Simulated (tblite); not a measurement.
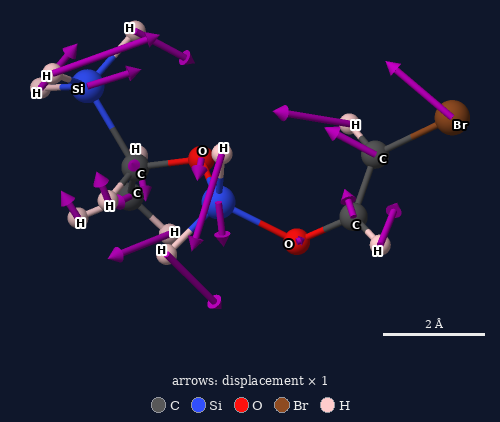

This is a relaxation of C$_{4}$H$_{11}$BrO$_{2}$Si$_{2}$. The starting structure is drawn; purple arrows show the displacements, at their true length. The two geometries are superimposed by the best rigid fit.

A ball-and-stick model, seen at a tilt.

Level of theory: GFN2-xTB geometry optimisation, gas phase (tblite 0.8.0). 

### Describe the change and its energy.

The largest move after the best rigid fit is that of an H atom, 2.28 Å. Largest moves by element: H 2.28 Å, Br 1.75 Å, C 1.19 Å, Si 1.14 Å, O 0.53 Å. Some distances before and after: O–Si 1.755 → 1.631 Å, O–Si 1.728 → 1.612 Å, C–O 1.400 → 1.333 Å, C–Si 1.875 → 1.916 Å. Among the angles between lasting bonds that change: C–O–Si 112.4° → 131.1°, Si–O–C 120.2° → 133.5°, O–C–H 122.8° → 113.0°. Among other motions, groups turn about C–O by about 60°, O–Si by about 60°, C–O by about 50°. After 276 geometry steps the energy has fallen by 27.8 kcal/mol.

Cost: the GFN2-xTB geometry optimisation behind this (20 atoms in its input) took 5.3 s of wall time on one thread of Arm Neoverse N1, with a peak memory of 0.18 GiB. The host was shared, so the time is rough.
